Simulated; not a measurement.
## Geometry relaxation, with input and output: Cu

Cu (Fm-3m, 1 atom in the cell), computed with DFT, PBE, PAW with the program's default frozen-core files, scalar-relativistic, no spin polarisation.

The structure was built on a prototype by a generator; it need not be a known phase. It belongs to a series of runs on one base structure; here: bulk cell relaxed. Figures and captions count atoms from 1; the log counts them from 0 in places.

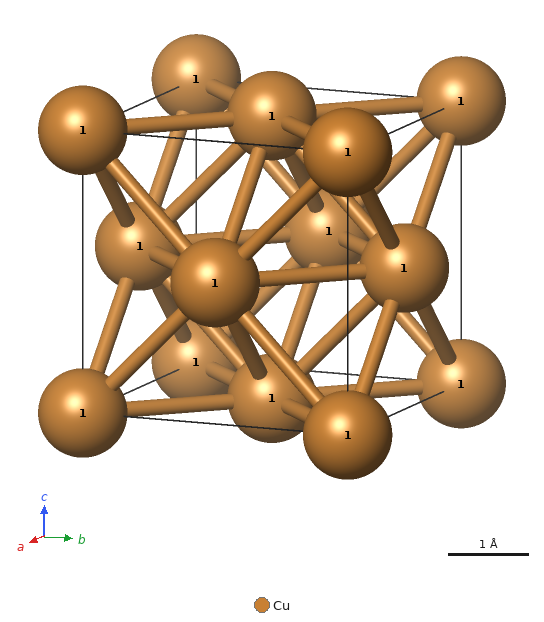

*The starting structure (ball-and-stick view of the cell 4 times as large as that of the calculation, set on its symmetry axes, seen slightly off an axis; atoms are numbered from 1 in the order of the input).*

Input:
```yaml
crystal:
  lattice:
    - [0.0, 1.8145933008, 1.8145933008]
    - [1.8145933008, 0.0, 1.8145933008]
    - [1.8145933008, 1.8145933008, 0.0]
  atoms:
    - { symbol: Cu, position: [0.0, 0.0, 0.0] }
kpoints:
  mp_grid: { grid: [20, 20, 20] }
scf:
  occupations: { method: fermi_dirac, width: 0.05 }
hamiltonian:
  xc: pbe
  pseudopotentials: { kind: paw }
output:
  forces: true
  stress: true
  write_density: true
  write_potential: true
  elf: true
  volumetric_format: npy
relax:
  f_tol: 0.005
  max_steps: 40
  cell: {}
```

Run on 1 thread of Arm Neoverse V1, 24 GiB of memory available, shared host.

Command:
```bash
dft run input.yaml --threads 1 --pin off --max-ram 3584MiB --backend cpu --events-out ev --progress --plain --runs-dir out
```

What the program printed:
```
Engine: dft, aarch64-unknown-linux-gnu
Pseudopotentials: kind: paw
Pseudopotential: Cu, paw, valence charge 19, recommended cutoff 420 eV (normal), Cu.paw
Functional definition: PBE
  parameter kappa = 0.804
  parameter beta = 0.06672455060314922
  exchange = pbe_x(kappa = kappa, mu = beta*pi^2/3)
  correlation = pbe_c(beta = beta)
Crystal: 1 atoms, lattice volume = 11.950 Å³
Basis set: ecut = 420 eV, 259 PW (Γ), exchange–correlation on 36×36×36 points (8 copies of the dense FFT grid, shifted against one another)
Bands: 14, of which v1, the nominal top of the filled ones, is band 10 counted from 1 (9 counted from 0)
Symmetry: 48 space group operations
Space group: Fm-3m (ITA 225), of the structure as read, at distance tolerance 2.3e-5 Å
k-points: 256 of 8000
Non-local potential: Cu, projectors of the file, l = 0: 3, l = 1: 2, l = 2: 3, l = 3: 1
PAW form: soft (Blöchl's): semilocal exchange-correlation on the pseudo side does not see the compensation charge
PAW one-centre angular grid: Cu, 590 points (default); XC on 64 Gauss nodes
Initial density: superposition of atomic densities (neutral atoms: chi_scale 0, normalization atom), corrected by the library's trained network
Initial wavefunctions: pseudopotential atomic-orbital guess
Functional: x = pbe(κ = 0.804, μ = 0.2195149727645171), c = pbe(β = 0.06672455060314922)
SCF iter   1: F=—  HF=-6625.176177 eV  |F-HF|=—  |Δ(HF+E_count)|=         —  Δρ=8.83e-4  dr2=3.60e-5  ethr=1.77e-3  ⟨swp⟩=5.7  Hψ=18110  notcnv=0
preconditioner: auto → none  [metal: Δε(μ)=0.064 eV  Ē_g=16.909 eV  σ=0.050 eV  W_gap=0.30  n_scr=0 (ndim 8)  ℏωp=35.6 eV  f_vac=0.000  D(μ)=0.28/eV (n_scr^D=0)]
SCF iter   2: F=—  HF=-6625.176301 eV  |F-HF|=—  |Δ(HF+E_count)|=   1.24e-4  Δρ=3.76e-4  dr2=4.56e-6  ethr=1.89e-7  ⟨swp⟩=2.4  Hψ=8506  notcnv=0
SCF iter   3: F=—  HF=-6625.176314 eV  |F-HF|=—  |Δ(HF+E_count)|=   1.34e-5  Δρ=7.37e-5  dr2=1.22e-7  ethr=2.40e-8  ⟨swp⟩=2.1  Hψ=4662  notcnv=0
iter 4 did not close the SCF: its close was put off for the readings that it lacked (scf_convergence_deferred on its scf_iter line)
SCF iter   4: F=-6625.176315 eV  HF=-6625.176315 eV  |F-HF|=5.85e-8  |Δ(HF+E_count)|=   6.12e-7  Δρ=2.69e-5  dr2=4.40e-8  ethr=6.42e-10  ⟨swp⟩=2.8  Hψ=5878  notcnv=0
iter 5 did not close the SCF: its close was put off for the readings that it lacked (scf_convergence_deferred on its scf_iter line)
SCF iter   5: F=-6625.176315 eV  HF=-6625.176315 eV  |F-HF|=6.82e-11  |Δ(HF+E_count)|=   1.21e-8  Δρ=1.79e-6  dr2=8.97e-11  ethr=2.31e-10  ⟨swp⟩=2.0  Hψ=4783  notcnv=0
SCF iter   6: F=-6625.176315 eV  HF=-6625.176315 eV  |F-HF|=1.18e-11  |Δ(HF+E_count)|=  2.24e-10  Δρ=1.51e-7  dr2=1.29e-12  ethr=1.00e-12  ⟨swp⟩=4.0  Hψ=15839  notcnv=0
SCF 1 converged in 6 iterations: F = -6625.176315 eV  dr2 = 1.29e-12
  greatest PAW one-centre occupation: 1.000 electrons in one spin orbital (limit 2), on the Cu atom at site 0 (counted from 0), in its partial waves of l = 0
relax step   1: F+E_penalty+E_count = -6625.17631458 eV  Δ(F+E_penalty+E_count) = +0.000e0 eV  max|allowed force component| = 0.000e0 eV/Å  Δτ_max = 0.0000 Å  P = +0.075 GPa  Ω = 11.950 Å³  (6 SCF iters, dr2 threshold 1.00e-7 eV, accepted)
Crystal: 1 atoms, lattice volume = 11.953 Å³
Initial density: handed on by an earlier stage of this run
Initial wavefunctions: those handed on with the density
iter 1 solved again at ethr=4.15e-9 eV; its pass at ethr=3.10e-3 eV (dr2=7.88e-7 eV) is discarded
SCF iter   1: F=—  HF=-6625.176314 eV  |F-HF|=—  |Δ(HF+E_count)|=         —  Δρ=1.02e-4  dr2=7.96e-7  ethr=4.15e-9  ⟨swp⟩=1.7  Hψ=21715  notcnv=0
preconditioner: auto → none  [metal: Δε(μ)=0.064 eV  Ē_g=16.904 eV  σ=0.050 eV  W_gap=0.30  n_scr=0 (ndim 8)  ℏωp=35.6 eV  f_vac=0.000  D(μ)=0.28/eV (n_scr^D=0)]
SCF iter   2: F=—  HF=-6625.176313 eV  |F-HF|=—  |Δ(HF+E_count)|=   1.02e-6  Δρ=7.90e-6  dr2=4.93e-9  ethr=4.15e-9  ⟨swp⟩=2.2  Hψ=4875  notcnv=0
iter 3 did not close the SCF: its close was put off for the readings that it lacked (scf_convergence_deferred on its scf_iter line)
SCF iter   3: F=-6625.176313 eV  HF=-6625.176313 eV  |F-HF|=1.97e-9  |Δ(HF+E_count)|=   6.24e-9  Δρ=5.60e-6  dr2=3.16e-9  ethr=2.59e-11  ⟨swp⟩=2.4  Hψ=5892  notcnv=0
iter 4 did not close the SCF: its close was put off for the readings that it lacked (scf_convergence_deferred on its scf_iter line)
SCF iter   4: F=-6625.176313 eV  HF=-6625.176313 eV  |F-HF|=2.55e-11  |Δ(HF+E_count)|=  8.22e-10  Δρ=6.15e-7  dr2=1.14e-11  ethr=1.66e-11  ⟨swp⟩=2.1  Hψ=4994  notcnv=0
iter 5 did not close the SCF: its close was put off for the readings that it lacked (scf_convergence_deferred on its scf_iter line)
SCF iter   5: F=-6625.176313 eV  HF=-6625.176313 eV  |F-HF|=9.09e-13  |Δ(HF+E_count)|=  3.46e-11  Δρ=2.19e-8  dr2=4.90e-14  ethr=1.00e-12  ⟨swp⟩=1.0  Hψ=3592  notcnv=0
SCF iter   6: F=-6625.176313 eV  HF=-6625.176313 eV  |F-HF|=9.09e-13  |Δ(HF+E_count)|=  1.82e-12  Δρ=2.14e-9  dr2=9.57e-17  ethr=1.00e-12  ⟨swp⟩=3.1  Hψ=12712  notcnv=0
SCF 2 converged in 6 iterations: F = -6625.176313 eV  dr2 = 9.57e-17
relax step   2: F+E_penalty+E_count = -6625.17631325 eV  Δ(F+E_penalty+E_count) = +1.329e-6 eV  max|allowed force component| = 0.000e0 eV/Å  Δτ_max = 0.0000 Å  P = +0.037 GPa  Ω = 11.953 Å³  energy of the carried Pulay correction = -2.461e-6 eV  (6 SCF iters, accepted)
Initial wavefunctions: pseudopotential atomic-orbital guess (no wavefunctions were taken with the density)
iter 1 solved again at ethr=2.45e-10 eV; its pass at ethr=3.10e-3 eV (dr2=4.65e-8 eV) is discarded
SCF iter   1: F=—  HF=-6625.176316 eV  |F-HF|=—  |Δ(HF+E_count)|=         —  Δρ=4.93e-7  dr2=1.12e-11  ethr=2.45e-10  ⟨swp⟩=4.1  Hψ=31178  notcnv=0
preconditioner: auto → none  [metal: Δε(μ)=0.064 eV  Ē_g=16.903 eV  σ=0.050 eV  W_gap=0.30  n_scr=0 (ndim 8)  ℏωp=35.6 eV  f_vac=0.000  D(μ)=0.28/eV (n_scr^D=0)]
iter 2 did not close the SCF: its close was put off for the readings that it lacked (scf_convergence_deferred on its scf_iter line)
SCF iter   2: F=-6625.176315 eV  HF=-6625.176315 eV  |F-HF|=3.64e-12  |Δ(HF+E_count)|=   8.53e-7  Δρ=3.08e-7  dr2=2.29e-12  ethr=1.00e-12  ⟨swp⟩=1.8  Hψ=4385  notcnv=0
iter 3 did not close the SCF: its close was put off for the readings that it lacked (scf_convergence_deferred on its scf_iter line)
SCF iter   3: F=-6625.176315 eV  HF=-6625.176315 eV  |F-HF|=0.00e0  |Δ(HF+E_count)|=  9.09e-13  Δρ=1.28e-7  dr2=8.17e-13  ethr=1.00e-12  ⟨swp⟩=1.0  Hψ=3584  notcnv=0
iter 4 did not close the SCF: its close was put off for the readings that it lacked (scf_convergence_deferred on its scf_iter line)
SCF iter   4: F=-6625.176315 eV  HF=-6625.176315 eV  |F-HF|=0.00e0  |Δ(HF+E_count)|=  1.82e-12  Δρ=4.89e-8  dr2=1.27e-13  ethr=1.00e-12  ⟨swp⟩=1.0  Hψ=3584  notcnv=0
iter 5 did not close the SCF: its close was put off for the readings that it lacked (scf_convergence_deferred on its scf_iter line)
SCF iter   5: F=-6625.176315 eV  HF=-6625.176315 eV  |F-HF|=9.09e-13  |Δ(HF+E_count)|=  2.73e-12  Δρ=9.20e-10  dr2=4.16e-17  ethr=1.00e-12  ⟨swp⟩=1.0  Hψ=3584  notcnv=0
SCF iter   6: F=-6625.176315 eV  HF=-6625.176315 eV  |F-HF|=0.00e0  |Δ(HF+E_count)|=  1.82e-12  Δρ=1.37e-9  dr2=1.21e-16  ethr=1.00e-12  ⟨swp⟩=2.1  Hψ=10133  notcnv=0
SCF 3 converged in 6 iterations: F = -6625.176315 eV  dr2 = 1.21e-16
relax step   3: F+E_penalty+E_count = -6625.17631470 eV  Δ(F+E_penalty+E_count) = -1.449e-6 eV  max|allowed force component| = 0.000e0 eV/Å  Δτ_max = 0.0000 Å  P = +0.037 GPa  Ω = 11.953 Å³  stress off target by 3.72e-2 GPa  SCF on the basis re-selected at this cell (its energy is not comparable with the rows above)  (6 SCF iters)
```

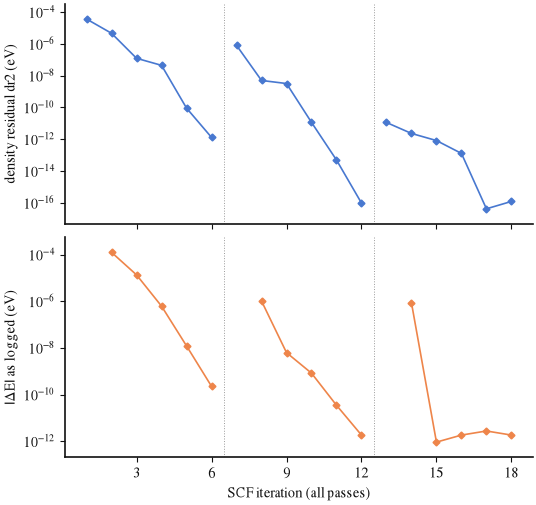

*Convergence of the self-consistent field: density residual dr2 and size of the energy change against the SCF iteration. The dotted lines part the SCF passes of the relaxation: geometry steps, rejected trials and re-solves on a re-selected basis.*

The passes take 6, 6 and 6 iterations.

```
basis re-selected at this cell: Δ(F+E_penalty+E_count) = -1.449e-6 eV, ΔP = -0.000 GPa vs the last step (what re-selecting the basis moved, of the pressure what is left beyond the Pulay correction that the steps carried, after the strain that the cell walked since its last selection, with what the two solves' SCF thresholds leave and, on support functions, any second-order correction that the steps lacked; it is no measure of the basis error at this ecutwfc). This SCF's stress stands 3.72e-2 GPa from its target on what of the cell is left free (relax.cell.stress_tol is 5.00e-2 GPa) and its largest allowed force component is 0.00e0 eV/Å (relax.f_tol is 5.00e-3 eV/Å): within both
SCF converged after 6 iterations
Free energy (F): -6625.176315 eV
Harris-Foulkes:  -6625.176315 eV  (|F-HF|=0.00e0)
Internal energy: -6625.173971 eV  (E = F + TS)
E sigma→0 (E₀):  -6625.175143 eV
Entropy (-TS):   -0.002344 eV (-2.344 meV/atom)
Fermi energy:    16.491154 eV
--- Per-component energies (eV) ---
  E_band       = -363.578493
  E_kinetic    = 299.803668
  E_local      = -4072.522332  (includes V_loc(G=0)·N_el)
  E_nonlocal   = 389.916097
  E_hartree    = 1793.361190
  E_xc         = -89.484119
  E_vxc        = -115.472331  (∫ρ·V_xc dr)
  E_paw        = -1662.976783  (= ΣΔE_a)
  E_vpaw       = -452.026219  (= ΣTr[D̂ρ^β])
  E_aug_tail   = 0.000244  (compensation charges beyond the density's cutoff)
  E_ewald      = -3283.271935
  E_smearing   = -0.002344  (= −TS)
  E_closure    = -0.000000  (closes the sum)
  Σ components = -6625.176315   (vs F -6625.176315, Δ=0.00e0)
--- Forces (eV/Å), atoms counted from 1 ---
  atom   1  Cu    -0.00000000     0.00000000     0.00000000
  max |Σ_I F_I| component: 3.29e-32 eV/Å
--- Stress (GPa, compression-positive) ---
        0.037194      -0.000000       0.000000
       -0.000000       0.037194      -0.000000
        0.000000      -0.000000       0.037194
  P = ⅓ Tr σ = 0.0372 GPa (0.372 kbar)
--- Band table (eV; the first three rows and the last of 256) ---
  k-point 0: bands = ["-96.0339", "-53.3488", "-53.3488", "-53.3488", "7.1919", "13.5465", "13.5465", "13.5465", "14.3644", "14.3644", "39.0197", "41.4280", "41.4280", "41.4280"]
  k-point 1: bands = ["-96.0336", "-53.3513", "-53.3491", "-53.3491", "7.2824", "13.5272", "13.5639", "13.5639", "14.3575", "14.3575", "38.4907", "40.2536", "41.1250", "41.1250"]
  k-point 2: bands = ["-96.0326", "-53.3585", "-53.3502", "-53.3502", "7.5517", "13.4734", "13.6104", "13.6104", "14.3420", "14.3420", "36.4056", "39.6899", "40.5370", "40.5370"]
  k-point 255: bands = ["-96.0166", "-53.4171", "-53.4171", "-53.3886", "12.4377", "13.0380", "13.0380", "14.3221", "15.0729", "22.6445", "22.6445", "24.7537", "25.1491", "44.4914"]
--- Relaxed structure (2 steps of the walk, 2 accepted, 1 SCFs on fresh bases) ---
  F+E_penalty+E_count = -6625.17631470 eV   max|allowed force component| = 0.000e0 eV/Å   (the final SCF, on the basis selected at the relaxed cell)
  cell:  # Å, volume = 11.9532 Å³
    - [2.089898685367332e-36, 1.814756795621383, 1.814756795621383]
    - [1.814756795621383, 4.776911280839616e-36, 1.814756795621383]
    - [1.814756795621383, 1.814756795621383, 6.866809966206948e-36]
  atoms:
    - { symbol: Cu, position: [0.0, 0.0, 0.0] }
```

File rho_z.tsv:
```
# z_ang	rho[e/angstrom^3]
# format = dft-planar-average/11
# lattice	0.000000000	1.814756796	1.814756796
# lattice	1.814756796	0.000000000	1.814756796
# lattice	1.814756796	1.814756796	0.000000000
# sites	1
# site	29	0.000000000	0.000000000	0.000000000
0.000000	4.670574e0
0.142581	4.181889e0
0.285162	3.052344e0
0.427742	1.908700e0
0.570323	1.104709e0
0.712904	6.458597e-1
0.855485	4.100412e-1
0.998065	2.969822e-1
1.140646	2.504968e-1
1.283227	2.388952e-1
1.425808	2.504968e-1
1.568388	2.969822e-1
1.710969	4.100412e-1
1.853550	6.458597e-1
1.996131	1.104709e0
2.138711	1.908700e0
2.281292	3.052344e0
2.423873	4.181889e0
```

Trajectory as extended XYZ (Å, eV, eV/Å), 3 frames, from step=1 to step=3:
```
1
Lattice="0.0000 1.8146 1.8146 1.8146 0.0000 1.8146 1.8146 1.8146 0.0000" Properties=species:S:1:pos:R:3:forces:R:3 step=1 energy=-6625.17631 pressure_GPa=0.08
Cu    0.0000    0.0000    0.0000    0.0000   0.0000   0.0000
1
Lattice="0.0000 1.8148 1.8148 1.8148 0.0000 1.8148 1.8148 1.8148 0.0000" Properties=species:S:1:pos:R:3:forces:R:3 step=2 energy=-6625.17631 pressure_GPa=0.04
Cu    0.0000    0.0000    0.0000    0.0000   0.0000   0.0000
1
Lattice="0.0000 1.8148 1.8148 1.8148 0.0000 1.8148 1.8148 1.8148 0.0000" Properties=species:S:1:pos:R:3:forces:R:3 step=3 energy=-6625.17631 pressure_GPa=0.04
Cu    0.0000    0.0000    0.0000    0.0000   0.0000   0.0000
```

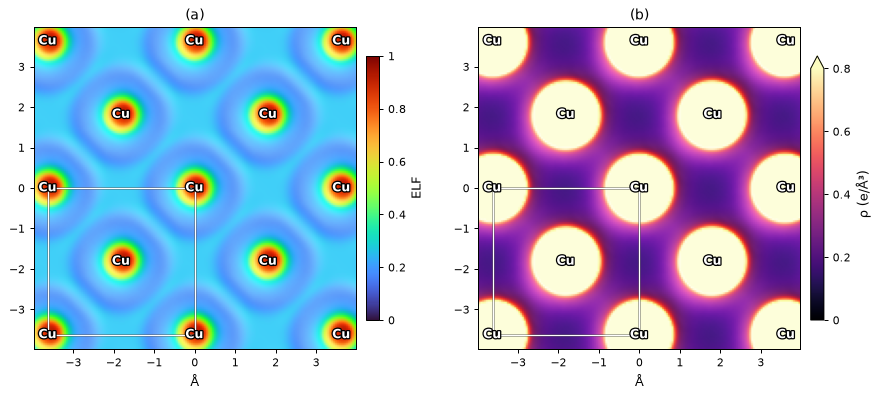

*(a) ELF; (b) valence pseudo-density on the (100) plane of the conventional cell.*

Cu–Cu (2.57 Å): ρ at the midpoint is about 0.26 e/Å³; the ELF is about 0.20 at the midpoint (no localised pair between them). Away from the nuclei the density in this plane falls to 0.14 e/Å³ at its lowest. The strong features right at Cu lie inside the PAW spheres (semicore, d or f shells) and say nothing about bonding. Core electrons are frozen (PAW), so the fields are smoothed inside the atomic spheres.

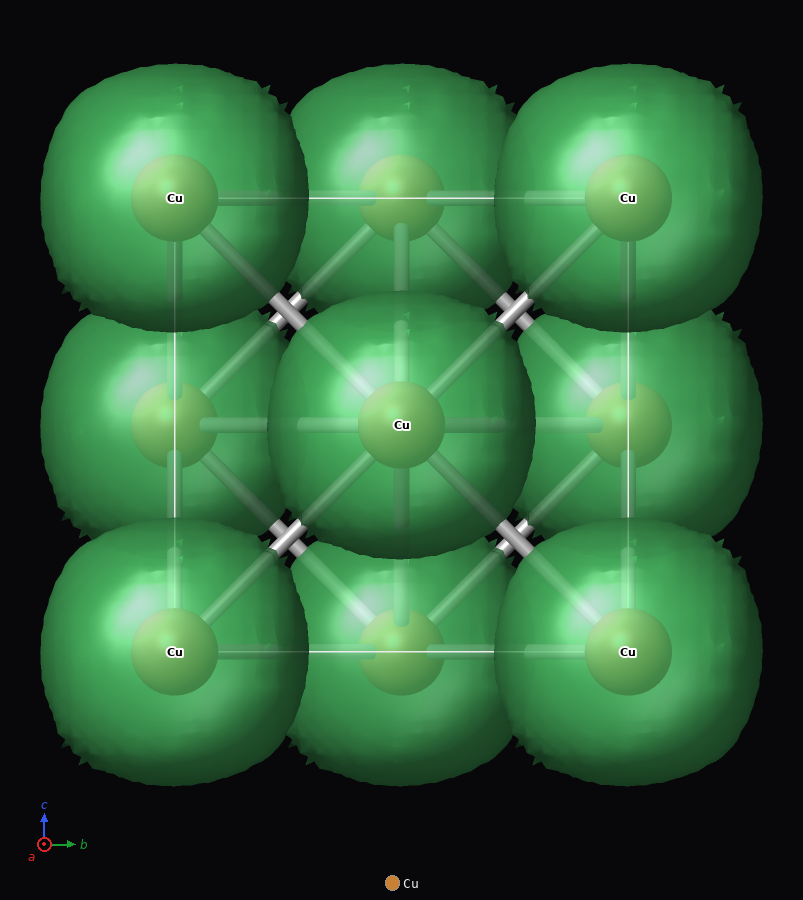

*Isosurface of the valence charge density (pseudo) at 0.3 e/Å³ (green), seen along the a axis. Sticks mark near contacts. The outline is the cell set on symmetry axes.*

At this value the density breaks into separate islands; it holds about 90 % of the electrons treated as valence (semicore included). It is pinched off along the Cu–Cu (2.57 Å) contacts. On the grid the lowest density along these lines, outside the cores, is 0.26 e/Å³ (Cu–Cu, 2.57 Å).

Key numbers:

- outcome: converged
- space group (tolerance 0.01 Å): Fm-3m (225)
- electrons treated: 19
- free energy: −6625.1763 eV
- Fermi energy: 16.491 eV
- pressure: 0.04 GPa
- final volume: 11.95 Å³
- largest force (length of the vector) at the end: under 0.001 eV/Å
- final cell: a = 2.566 Å, b = 2.566 Å, c = 2.566 Å, α = 60.00°, β = 60.00°, γ = 60.00°
- wall time: 8.4 s
- peak memory: 0.33 GiB
